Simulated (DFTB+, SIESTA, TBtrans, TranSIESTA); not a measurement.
# Transport through biphenyldithiolate between two C chains (relaxed at zero bias, lead layers held), part 2 of 6

A study of how the conductance of biphenyldithiolate between two C chains (relaxed at zero bias, lead layers held) changes with the level of theory. The current runs along the third cell vector; the first and last atoms are layers of the leads.

SIESTA 5.4.2, TranSIESTA 5.4.2, TBtrans 5.4.2, DFTB+ 25.1 with libNEGF and DFTB+ 25.1; PBE, numerical atomic orbitals (DZP), PseudoDojo norm-conserving files converted to PSML; other levels are named step by step (the session's first sound run).

So far. Step 2 (Relaxation with the leads held): The path lists 27 of the run's 28 geometries; the energy of the last one is missing from the table. From the first geometry to the last the energy changes by -1.38 eV. Step 3 (The electrode): SIESTA lists orbital radii in bohr. The longest on the lead's atoms, 5.44 bohr, is 2.88 Å, so two such orbitals overlap up to 5.75 Å; the nearest atoms of layers two apart are 8.96 Å apart.

**4. The junction at zero bias**

This step: PBE, numerical atomic orbitals (DZP), PseudoDojo norm-conserving files converted to PSML; open system by non-equilibrium Green functions (TranSIESTA 5.4.2).

System of this step: biphenyldithiolate between two C chains as built, then relaxed. The cell holds 38 atoms: 28 C, 2 S and 8 H. Its edges and angles: a = 11.839 Å, b = 9.793 Å, c = 32.298 Å, α = 90.0°, β = 90.0°, γ = 90.0°. Regions: left electrode layer, 6 atoms (6 C); scattering region, 26 atoms (16 C, 2 S and 8 H); right electrode layer, 6 atoms (6 C). Vacuum lies along a and b. The structure's axis is c.

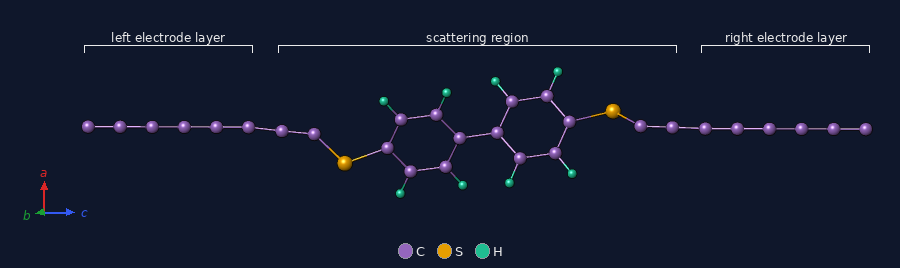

The cell of this step (carbon purple, sulfur orange, hydrogen teal).

Now the junction itself. A periodic cycle gives a start, then the density is found from Green functions with open boundaries, summed on a complex contour that starts below the deepest valence shell.

File DEV.fdf:

```
SystemLabel DEV
NumberOfAtoms 38
NumberOfSpecies 3
%block ChemicalSpeciesLabel
  1 6 C
  2 16 S
  3 1 H
%endblock ChemicalSpeciesLabel
LatticeConstant 1.0 Ang
%block LatticeVectors
  11.838999 0.000000 0.000000
  0.000000 9.792978 0.000000
  0.000000 0.000000 32.298288
%endblock LatticeVectors
AtomicCoordinatesFormat Ang
%block AtomicCoordinatesAndAtomicSpecies
  5.919500 4.896489 0.640000 1
  5.919500 4.896489 1.920000 1
  5.919500 4.896489 3.200000 1
  5.919500 4.896489 4.480000 1
  5.919500 4.896489 5.760000 1
  5.919500 4.896489 7.040000 1
  5.770559 4.901254 8.373270 1
  5.654475 4.895003 9.659468 1
  4.497644 4.737946 10.861957 2
  5.109406 4.679999 12.557949 1
  6.990664 5.819412 12.551912 3
  3.276956 3.538834 12.922313 3
  6.252217 5.262494 13.164188 1
  4.165781 4.012617 13.390047 1
  6.440039 5.145094 14.564832 1
  4.352323 3.924872 14.783678 1
  7.329334 5.621198 15.028686 3
  3.611827 3.364973 15.391321 3
  5.501261 4.482316 15.410048 1
  7.729063 3.509233 16.712891 3
  5.716903 4.358710 16.896118 1
  6.939576 3.849989 17.414386 1
  3.749389 5.128858 17.474360 3
  4.717137 4.729896 17.843963 1
  7.155816 3.731885 18.803581 1
  8.115123 3.316339 19.177040 3
  4.923192 4.620623 19.241159 1
  6.155886 4.122434 19.737662 1
  4.120497 4.919318 19.946087 3
  6.568041 3.612337 21.420631 2
  6.003125 4.613548 22.641853 1
  5.962890 4.736635 23.926209 1
  5.919500 4.896489 25.258288 1
  5.919500 4.896489 26.538288 1
  5.919500 4.896489 27.818288 1
  5.919500 4.896489 29.098288 1
  5.919500 4.896489 30.378288 1
  5.919500 4.896489 31.658288 1
%endblock AtomicCoordinatesAndAtomicSpecies
XC.Functional GGA
XC.Authors PBE
PAO.BasisSize DZP
PAO.EnergyShift 0.01 Ry
PAO.SplitNorm 0.15
Mesh.Cutoff 250 Ry
ElectronicTemperature 300 K
Spin non-polarized
MaxSCFIterations 200
SCF.MustConverge true
SCF.DM.Tolerance 0.002
SCF.H.Tolerance 0.03 eV
TS.SCF.DM.Tolerance 0.0001
TS.SCF.H.Tolerance 2.205e-04 Ry
SCF.Mixer.Method Pulay
SCF.Mixer.Weight 0.1
SCF.Mixer.History 10
WriteMullikenPop 1
%block kgrid.MonkhorstPack
  1 0 0 0.0
  0 1 0 0.0
  0 0 5 0.0
%endblock kgrid.MonkhorstPack
%block TS.Elecs
  Left
  Right
%endblock TS.Elecs
%block TS.Elec.Left
  HS ELEC.TSHS
  DM-init bulk
  chemical-potential Left
  semi-inf-direction -A3
  electrode-position 1
  bulk true
  Eta 0.0001 eV
  Out-of-core true
  tbt.Out-of-core false
%endblock TS.Elec.Left
%block TS.Elec.Right
  HS ELEC.TSHS
  DM-init bulk
  chemical-potential Right
  semi-inf-direction +A3
  electrode-position end -1
  bulk true
  Eta 0.0001 eV
  Out-of-core true
  tbt.Out-of-core false
%endblock TS.Elec.Right
%block TS.ChemPots
  Left
  Right
%endblock TS.ChemPots
%block TS.ChemPot.Left
  mu V/2
  contour.eq
    begin
      C-Left
      T-Left
    end
%endblock TS.ChemPot.Left
%block TS.Contour.C-Left
  part circle
  from -40.0 eV + V/2 to -10 kT + V/2
  points 25
  method g-legendre
%endblock TS.Contour.C-Left
%block TS.Contour.T-Left
  part tail
  from prev to inf
  points 10
  method g-fermi
%endblock TS.Contour.T-Left
%block TS.ChemPot.Right
  mu -V/2
  contour.eq
    begin
      C-Right
      T-Right
    end
%endblock TS.ChemPot.Right
%block TS.Contour.C-Right
  part circle
  from -40.0 eV - V/2 to -10 kT - V/2
  points 25
  method g-legendre
%endblock TS.Contour.C-Right
%block TS.Contour.T-Right
  part tail
  from prev to inf
  points 10
  method g-fermi
%endblock TS.Contour.T-Right
TS.Elecs.Neglect.Principal true
TS.Contours.Eq.Pole 2.5 eV
%block TS.Contours.nEq
  neq
%endblock TS.Contours.nEq
%block TS.Contour.nEq.neq
  part line
  from -|V|/2 - 5 kT to |V|/2 + 5 kT
  delta 0.02 eV
  method mid-rule
%endblock TS.Contour.nEq.neq
SaveElectrostaticPotential true
DM.UseSaveDM true
SolutionMethod transiesta
TS.Voltage 0 eV
TS.SCF.dQ.Converge false
TS.Contours.nEq.Eta 0.005 eV
```

The run is started by

```sh
OMP_NUM_THREADS=1 mpirun -n 2 siesta DEV.fdf > dzp.scf0.out
```

Log:

```text
[set-up: chosen lines alone; mixer, timer, moment and ruler lines and repeats of a warning are left out throughout]
                           *  WELCOME TO SIESTA  *
reinit: Reading from file DEV.fdf
reinit: System Label: DEV
# WARNING: This information might be incomplete!
siesta: System type = chain
initatomlists: Number of atoms, orbitals, and projectors:     38   430   300
redata: Spin configuration                          = none
redata: Mesh Cutoff                                 =   250.0000 Ry
redata: Max. number of SCF Iter                     =      200
Total number of electrons:   132.000000
siesta: k-grid: Number of k-points = 3
ts: Voltage                                         =    0.0000 Volts
ts: Electronic temperature                          =  300.000000 K
ts: Solution method                                 =    BTD
ts:           >> Electrodes <<
ts: >> Left
ts:   Semi-infinite direction for electrode         = negative wrt. E3
ts:   Chemical shift                                =    0.000000 eV
ts:   Electronic temperature                        =  300.000000 K
ts:   Bulk H, S in electrode region                 =    T
ts: >> Right
ts:   Semi-infinite direction for electrode         = positive wrt. E3
ts:   Chemical shift                                =    0.000000 eV
ts:   Electronic temperature                        =  300.000000 K
ts:   Bulk H, S in electrode region                 =    T
ts:            >> Residual contour <<
ts:    Number of poles                              =   16
ts:          >> Equilibrium contour <<
 Left principal cell is perfect!
 Right principal cell is perfect!
Attempting to read DM, EDM from TSDE file... Failed...
Attempting to read DM from file... Failed...
transiesta: Initialization run using siesta
InitMesh: MESH = 120 x 96 x 320 = 3686400
InitMesh: Mesh cutoff (required, used) =   250.000   265.592 Ry
[...]
iscf     Eharris(eV)        E_KS(eV)     FreeEng(eV)     dDmax    Ef(eV) dHmax(eV)
   scf:    1    -5272.091784    -5267.984047    -5267.984055  1.942107 -5.701223 14.779748
   scf:    2    -5285.918256    -5280.685718    -5280.685718  0.294424 -5.845650  4.731947
   scf:    3    -5283.123917    -5281.961059    -5281.961059  0.029473 -5.699501  3.812647
   scf:    4    -5285.321442    -5284.177088    -5284.177089  0.072870 -5.092550  1.499168
   scf:    5    -5284.537163    -5284.403493    -5284.403493  0.028331 -4.813864  1.034714
   scf:    6    -5284.532610    -5284.491951    -5284.491951  0.019375 -4.668703  0.367314
   scf:    7    -5284.508360    -5284.501570    -5284.501570  0.002898 -4.651960  0.189645
   scf:    8    -5284.505441    -5284.504316    -5284.504316  0.002339 -4.654938  0.107188
   scf:    9    -5284.506611    -5284.505621    -5284.505621  0.001062 -4.652157  0.046431
   scf:   10    -5284.505953    -5284.505904    -5284.505904  0.001230 -4.660154  0.065216
   scf:   11    -5284.506465    -5284.506232    -5284.506232  0.000891 -4.661800  0.019419
SCF Convergence by DM+H criterion
max |DM_out - DM_in|         :     0.0008907632
max |H_out - H_in|      (eV) :     0.0194187471
SCF cycle converged after 11 iterations
[...]
*  WELCOME TO TRANSIESTA  *
[...]
transiesta: Initializing bulk DM in electrodes.
[...]
transiesta: Charge distribution, target =    132.00000
Total charge                  [Q]  :    131.74417
Device                        [D]  :     82.29055
Left                          [E1] :    22.36469
Left                 / device [C1] :     1.54551
Right                         [E2] :    22.36469
Right                / device [C2] :     1.54342
Other                         [O]  :      1.63531
Excess charge                [dQ]  : -2.55830E-01
ts-q:         D        E1        C1        E2        C2         dQ
ts-q:    89.782    22.365    -5.335    22.365   -10.469 -0.117E+02
[...]
iscf     Eharris(eV)        E_KS(eV)     FreeEng(eV)     dDmax    Ef(eV) dHmax(eV)
ts-scf:    1    -5077.327021    -6000.372607    -6000.372607 26.063549 -4.661800 79.716085
ts-q:    89.274    22.365     1.530    22.365     1.547  0.672E+01
ts-scf:    2    -6060.515731    -6461.191030    -6461.191030 25.032636 -4.661800 57.759982
ts-q:    86.668    22.365     1.518    22.365     1.558  0.411E+01
ts-scf:    3    -6548.927159    -6511.224541    -6511.224541  2.876902 -4.661800 34.802746
ts-q:    85.468    22.365     1.540    22.365     1.530  0.290E+01
ts-scf:    4    -6532.677628    -6523.246249    -6523.246249  1.611850 -4.661800 25.535371
ts-q:    83.980    22.365     1.621    22.365     1.546  0.151E+01
ts-scf:    5    -6521.393261    -6524.713265    -6524.713265  2.186036 -4.661800 14.116909
ts-q:    83.899    22.365     1.623    22.365     1.550  0.144E+01
ts-scf:    6    -6524.547339    -6524.628474    -6524.628474  0.118009 -4.661800 13.335457
[... further lines left out ...]
ts-q:    82.454    22.365     1.549    22.365     1.552 -0.791E-01
ts-scf:   24    -6513.054882    -6511.788060    -6511.788060  0.054311 -4.661800  0.683261
ts-q:    82.492    22.365     1.551    22.365     1.564 -0.287E-01
ts-scf:   25    -6513.380496    -6512.583414    -6512.583414  0.062362 -4.661800  1.334813
ts-q:    82.481    22.365     1.550    22.365     1.558 -0.469E-01
ts-scf:   26    -6512.061844    -6512.326043    -6512.326043  0.009868 -4.661800  1.121647
ts-q:    82.428    22.365     1.548    22.365     1.527 -0.133E+00
ts-scf:   27    -6509.659558    -6511.026335    -6511.026335  0.054370 -4.661800  0.020157
ts-q:    82.422    22.365     1.547    22.365     1.526 -0.140E+00
ts-scf:   28    -6510.825707    -6510.927258    -6510.927258  0.006268 -4.661800  0.079658
ts-q:    82.426    22.365     1.547    22.365     1.528 -0.134E+00
ts-scf:   29    -6511.113308    -6511.019443    -6511.019443  0.003698 -4.661800  0.006695
ts-q:    82.426    22.365     1.547    22.365     1.528 -0.134E+00
ts-scf:   30    -6511.032288    -6511.025849    -6511.025849  0.001779 -4.661800  0.004389
ts-q:    82.426    22.365     1.547    22.365     1.529 -0.134E+00
ts-scf:   31    -6511.034702    -6511.030220    -6511.030220  0.000418 -4.661800  0.008121
ts-q:    82.425    22.365     1.547    22.365     1.529 -0.134E+00
ts-scf:   32    -6511.012578    -6511.021495    -6511.021495  0.000582 -4.661800  0.001473
ts-q:    82.425    22.365     1.547    22.365     1.529 -0.134E+00
ts-scf:   33    -6511.028173    -6511.024803    -6511.024803  0.000302 -4.661800  0.001340
ts-q:    82.425    22.365     1.547    22.365     1.529 -0.134E+00
ts-scf:   34    -6511.021592    -6511.023211    -6511.023211  0.000167 -4.661800  0.000252
ts-q:    82.425    22.365     1.547    22.365     1.529 -0.134E+00
ts-scf:   35    -6511.023025    -6511.023117    -6511.023117  0.000100 -4.661800  0.000127
SCF Convergence by DM+H criterion
max |DM_out - DM_in|         :     0.0000998189
max |H_out - H_in|      (eV) :     0.0001270466
     Q(TS) - Q(dev)          :    -0.1341436687
SCF cycle converged after 35 iterations
[...]
siesta: E_KS(eV) =            -5283.2368
[...]
Max    2.093071    constrained
[...]
Max    2.093071    constrained
[...]
transiesta: Charge distribution, target =    132.00000
Total charge                  [Q]  :    131.86586
Device                        [D]  :     82.42512
Left                          [E1] :    22.36469
Left                 / device [C1] :     1.54746
Right                         [E2] :    22.36469
Right                / device [C2] :     1.52858
Other                         [O]  :      1.63531
Excess charge                [dQ]  : -1.34144E-01
[...]
siesta: Final energy (eV):
siesta:  Band Struct. =   -1709.708556
siesta:       Kinetic =    3390.006485
siesta:       Hartree =    9514.185712
siesta:         Edftu =       0.000000
siesta:       Eso     =       0.000000
siesta:    Ext. field =       0.000000
siesta:         Exch. =   -1695.502449
siesta:         Corr. =    -156.104260
siesta:     Bulk bias =       0.000000
siesta:   Exch.-corr. =   -1851.606709
siesta:  Ion-electron =  -22119.624659
siesta:       Ion-ion =    5783.802360
siesta:       Ekinion =       0.000000
siesta: D3 dispersion =       0.000000
siesta:         Total =   -5283.236811
ts:         E-dN  =       0.000000
ts:     Band Stru =   -1114.180503
ts:       Kinetic =    2099.663810
ts:      Ion-elec =  -22057.068290
ts:         Total =   -6511.023117
siesta:         Fermi =      -4.661800
[...]
WARNING: BASIS_ENTHALPY and BASIS_HARRIS_ENTHALPY files are deprecated. They will be removed in future releases.
[...]
dhscf: Vacuum level (max, mean) =   -0.069934   -0.364059 eV
[...]
Job completed
Job completed
```

The job ended after 78 s (2 MPI ranks of AMD EPYC 9R14 (Zen 4), shared host; peak memory 0.91 GiB).

Numbers from this step:

- orbitals: 430
- excess charge of the open region: -0.134 e

The open region is not held to a fixed charge; it ends 0.13 electron under neutrality, which is much: levels can be shifted.

**5. T(E) at 0 V, case PBE, DZP**

This step: PBE, numerical atomic orbitals (DZP), PseudoDojo norm-conserving files converted to PSML; open system by non-equilibrium Green functions (TBtrans 5.4.2).

With the Hamiltonian fixed, the transmission follows on an energy grid along the real axis; no further self-consistency is needed.

File TBT.fdf:

```
TS.Voltage 0 eV
%block TBT.k
  1 0 0 0.0
  0 1 0 0.0
  0 0 1 0.0
%endblock TBT.k
%block TBT.Contour.line
  from -2.0125 eV to 2.0125 eV
  delta 0.025 eV
  method mid-rule
%endblock TBT.Contour.line
TBT.T.Bulk true
TBT.DOS.Gf true
TBT.T.Eig 3
TBT.Elecs.Eta 0.0001 eV
TBT.DOS.A true
TBT.Current.Orb true
%include DEV.fdf
```

The run is started by

```sh
OMP_NUM_THREADS=1 mpirun -n 2 tbtrans TBT.fdf > dzp.tbt0.out
```

Log:

```text
[set-up: chosen lines alone; mixer, timer, moment and ruler lines and repeats of a warning are left out throughout]
                           *  WELCOME TO TBtrans  *
reinit: Reading from file TBT.fdf
reinit: System Label: DEV
tbt: Number of transport k-points = 1
tbt: Electronic temperature (reference)             =  300.0000 K
tbt: No applied bias
tbt:           >> Electrodes <<
tbt: >> Left
tbt:   Chemical shift                               =    0.000000 eV
tbt:   Electronic temperature                       =  300.000000 K
tbt:   Electrode self-energy imaginary Eta          =  0.1000E-03 eV
tbt: >> Right
tbt:   Chemical shift                               =    0.000000 eV
tbt:   Electronic temperature                       =  300.000000 K
tbt:   Electrode self-energy imaginary Eta          =  0.1000E-03 eV
ts:              >> TBtrans contour <<
 Left principal cell is perfect!
 Right principal cell is perfect!
Region (26): [A]-device
  [ 7 -- 32 ]
  [ 1 -- 6 ]
  [ 33 -- 38 ]
  [ 27 -- 32 ]
Region (4): [TRI] device region
tbt: [memory] sum of electrode and sparse: 3.213 MB
tbt: Estimated file size of DEV.TBT.nc: 28.898 MB
[...]
Currents (ensure entire Fermi function window):
Left -> Right, V [V] / I [A]:  0.00000     V /  0.00000     A
Left -> Right, V [V] / P [W]:  0.00000     V /  0.00000     W
```

Run time: 4 s. Hardware: 2 MPI ranks; peak memory 0.2 GiB.

This step gave:

| Property | Result |
| --- | --- |
| transmission at the Fermi level | 0.007929 |
| open channels of the lead | 2.000 |
| conductance | 0.007957 G₀ |
| thermopower | 7.451 μV/K |

One spin. Table of transmission by energy, zero at the Fermi level:

| energy (eV) | transmission |
| --- | --- |
| -2.0000 | 0.814 |
| -1.7500 | 0.559 |
| -1.5000 | 0.294 |
| -1.2500 | 0.132 |
| -1.0000 | 0.0602 |
| -0.7500 | 0.0301 |
| -0.5000 | 0.0170 |
| -0.2500 | 0.0109 |
| 0.0000 | 0.00793 |
| 0.2500 | 0.00657 |
| 0.5000 | 0.00621 |
| 0.7500 | 0.00678 |
| 1.0000 | 0.00875 |
| 1.2500 | 0.0140 |
| 1.5000 | 0.0304 |
| 1.7500 | 0.116 |
| 2.0000 | 0.960 |

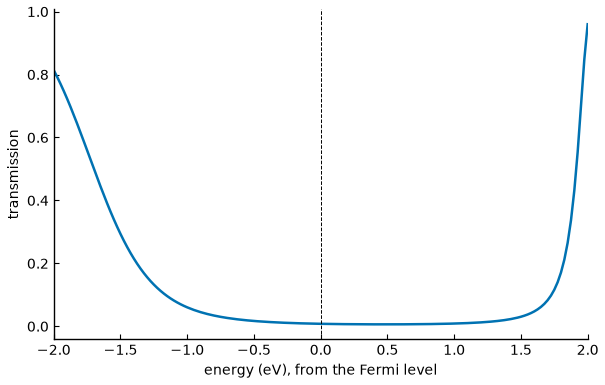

Transmission, plotted against energy.

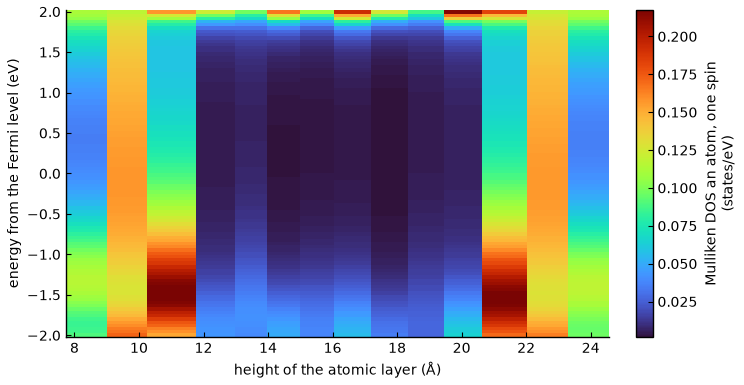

Mulliken DOS an atom, one spin over height of the atomic layer and energy from the Fermi level.

One spin. The open channels of the lead stays at 2.00 for energy from -2 to 2 eV.

One spin; device region. Table of density of states, device by energy, zero at the Fermi level; read off at these points:

```
energy (eV)  density of states, device (states/eV)
       -2.0                                   1.69
       -1.8                                   1.63
       -1.6                                   1.52
       -1.4                                   1.36
       -1.2                                   1.19
       -1.0                                   1.04
       -0.8                                  0.918
       -0.6                                  0.822
       -0.4                                  0.747
       -0.2                                  0.691
        0.0                                  0.649
        0.2                                  0.619
        0.4                                  0.599
        0.6                                  0.589
        0.8                                  0.587
        1.0                                  0.596
        1.2                                  0.619
        1.4                                  0.668
        1.6                                  0.790
        1.8                                   1.25
        2.0                                   3.48
```

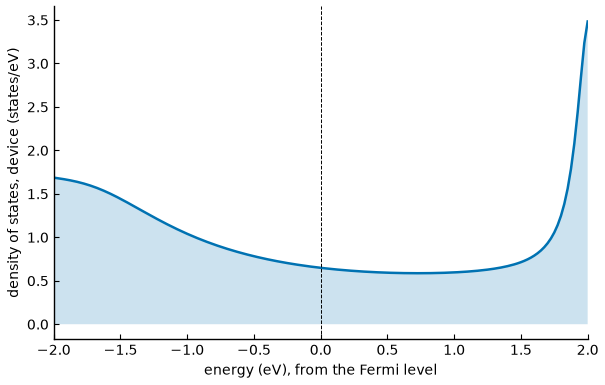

Density of states, device, plotted against energy.

The eigenchannel transmission, channel 1 by energy, zero at the Fermi level:

| energy (eV) | eigenchannel transmission, channel 1 |
| --- | --- |
| -2.000 | 0.814 |
| -1.500 | 0.294 |
| -1.000 | 0.0602 |
| -0.500 | 0.0170 |
| 0.000 | 0.00793 |
| 0.500 | 0.00621 |
| 1.000 | 0.00875 |
| 1.500 | 0.0304 |
| 2.000 | 0.960 |

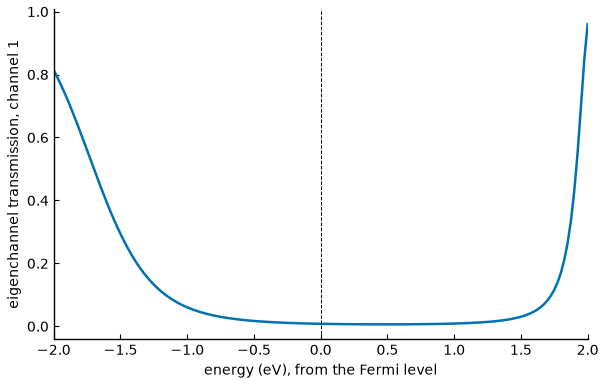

Eigenchannel transmission, channel 1, plotted against energy.

The conductance is 0.00796 G0. At the Fermi level one eigenchannel carries it, with T = 0.0079. The thermopower is positive, since T(E) falls through the Fermi level. By hand: With G0 = 2e²/h = 77.48 µS, G = 0.00796 × 77.48 µS = 0.616 µS, a resistance of 1.62 MΩ. Mott's formula S = −(π²k²T/3e) d ln T/dE has the factor 7.33 µV/K × eV at 300 K; T(−0.05 eV) = 0.008360 and T(+0.05 eV) = 0.007558 give a slope of -1.01 per eV and S ≈ 7.39 µV/K, against 7.45 from the full integral.

[end of part 2 of 6]

[Logs are printed without paths, hosts, clocks, repeated set-up lines and the standing remarks that a program may print on its own settings, such as how far it seeks lower states.]

[Hosts, paths, dates, database ids (printed as entryN), source tags and the programs' standing remarks are cut or masked in the printed files.]

[The hand estimate by Mott's formula is printed only where it lies within 25 % of the full integral.]
